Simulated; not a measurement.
# Rb on Al(110): the work function

The potential energy of an electron, averaged over planes parallel to the surface, for a clean slab of Al(110) and one with Rb on its upper face (RPBE). Zero is each slab's Fermi level.

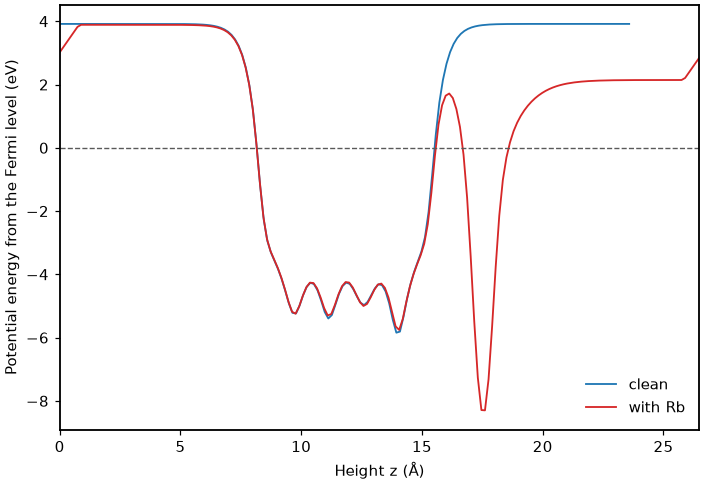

There is one Rb atom to 23.2 Å² of surface. Rb lowers the work function of the covered face from 3.92 to 2.14 eV; the bare lower face of the same slab stays at 3.89 eV. A drop means that the layer carries a dipole with its positive end outwards, of 0.23 e Å for each adsorbate. The slopes at the cell's edges are the counter-step of the dipole correction.

Values given without a source come from calculations.

Measured cost of the runs behind these results (RPBE, cutoff 420 eV), all on 4 threads of Arm Neoverse N1, shared host:

| run | formula | atoms | k-mesh | wall time |
| --- | --- | --- | --- | --- |
| relaxation of atoms | Al | 5 | 8×10×1 | 18 s |
| relaxation of atoms and DOS | RbAl10 | 22 | 4×5×1 | 4.1 min |
